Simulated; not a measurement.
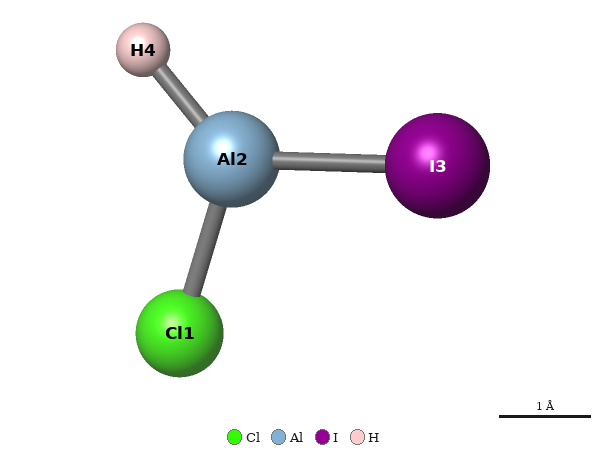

Source: calculation with the program.

The atoms are numbered. Geometry: moved along internal coordinates away from the minimum.

List the bonds and their lengths.

```
   bond  length (Å)
Cl1–Al2       2.086
 Al2–I3       2.455
 Al2–H4       1.567
```

Run time: the run behind this (4 atoms in its input) needed 0.7 s of wall time on 2 threads (processor not recorded). The program was a development build.
